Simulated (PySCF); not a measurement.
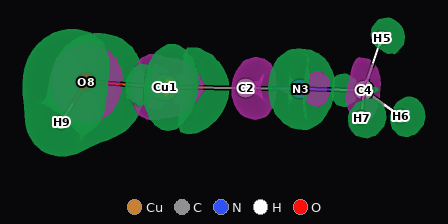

*Cu(CNMe)(OH) (C2H4CuNO). Fukui function f⁻ = ρ(N) − ρ(N−1) at fixed geometry, surfaces at ±0.02 e/Å³ (green positive, purple negative).*

PySCF calculation, PBE0/def2-SVPD, gas phase; geometry: GFN2-xTB. This is a single-reference result, which may miss multireference character in this system. No frequency check shows the geometry to be a minimum. GFN2-xTB bond lengths at metals and heavier atoms can be off by up to 0.1 Å and shapes distorted, which carries into these values.

Input

```python
import numpy as np
from pyscf import gto, scf, dft
from pyscf.scf import atom_ks, atom_hf
from scipy.linalg import block_diag

def solve(mol, dm0=None, hcore=None):
    mf = (dft.UKS if mol.spin else dft.RKS)(mol, xc='pbe0')
    mf.grids.level = 3
    mf = mf.density_fit(auxbasis='def2-universal-jkfit')
    mf.conv_tol, mf.max_cycle = 1e-8, 80
    if hcore is not None:
        mf.get_hcore = lambda *args: hcore
    mf.kernel(dm0)
    if not mf.converged:
        mf = mf.newton().run(mf.mo_coeff, mf.mo_occ, max_cycle=30)
    assert mf.converged, 'SCF not converged'
    return mf

mol = gto.M(atom='''
Cu    -0.91365     0.00013    -0.00006
C      0.83109     0.00597     0.00033
N      1.99747     0.00120     0.00044
C      3.38582    -0.00918    -0.00032
H      3.75645     1.01375     0.08673
H      3.74732    -0.44828    -0.93215
H      3.74665    -0.59916     0.84430
O     -2.61368     0.09400    -0.00004
H     -3.12878    -0.71126    -0.00011
''', basis='def2-svpd', charge=0, spin=0, verbose=4)
mf = solve(mol)
out = dict(e0=mf.e_tot, dm0=mf.make_rdm1(), c=mf.mo_coeff, occ=mf.mo_occ, eps=mf.mo_energy)
for name, dq, spin in [('cation', 1, 1), ('anion', -1, 1)]:
    ion = mol.copy().set(charge=mol.charge + dq, spin=spin).build()
    mi = solve(ion)
    if spin and dq > 0 and mol.nao < 130:
        c, _, stable, _ = mi.stability(return_status=True)
        if not stable:
            mi = solve(ion, mi.make_rdm1(c, mi.mo_occ))
    print(name, 'vertical energy change / eV', (mi.e_tot - mf.e_tot) * 27.211386)
    out.update({'e_' + name: mi.e_tot, 'dm_' + name: mi.make_rdm1(), 's2_' + name: mi.spin_square()[0], 'eps_' + name: mi.mo_energy, 'occ_' + name: mi.mo_occ})
# spherically averaged free atoms, for the promolecule
atm = atom_ks.get_atm_nrks(mol, xc='pbe0')
pro = block_diag(*[(atm[a[0]][2] * atm[a[0]][3]) @ atm[a[0]][2].T for a in mol._atom])
np.savez('result.npz', pro=pro, **out)
```

Run with:

```sh
OMP_NUM_THREADS=1 python input.py
```

The run took 2.6 min on 1 thread of Arm Neoverse V2, with other jobs on the host, peak memory 0.71 GiB.

Partitions, critical points and surface values were worked out afterwards from this run's density.

### On which atoms does the density change most on removal of an electron?

f⁻ (Hirshfeld-condensed) is largest on O8 (0.34) and Cu1 (0.30); the vertical ionisation energy is 8.33 eV (the stability of the cation's solution wasn't checked). Condensed values hint at sites of electrophilic attack but needn't mark the atom that reacts. Shares this close don't rank the sites. Orbital relaxation makes it negative in places (0.27 e in all).

```json
{"atom": "Cu1", "f⁻": "+0.30", "charge": "+0.28"}
{"atom": "C2", "f⁻": "+0.05", "charge": "−0.06"}
{"atom": "N3", "f⁻": "+0.08", "charge": "−0.01"}
{"atom": "C4", "f⁻": "+0.03", "charge": "−0.02"}
{"atom": "H5", "f⁻": "+0.03", "charge": "+0.07"}
{"atom": "H6", "f⁻": "+0.03", "charge": "+0.07"}
{"atom": "H7", "f⁻": "+0.03", "charge": "+0.07"}
{"atom": "O8", "f⁻": "+0.34", "charge": "−0.50"}
{"atom": "H9", "f⁻": "+0.12", "charge": "+0.09"}
```
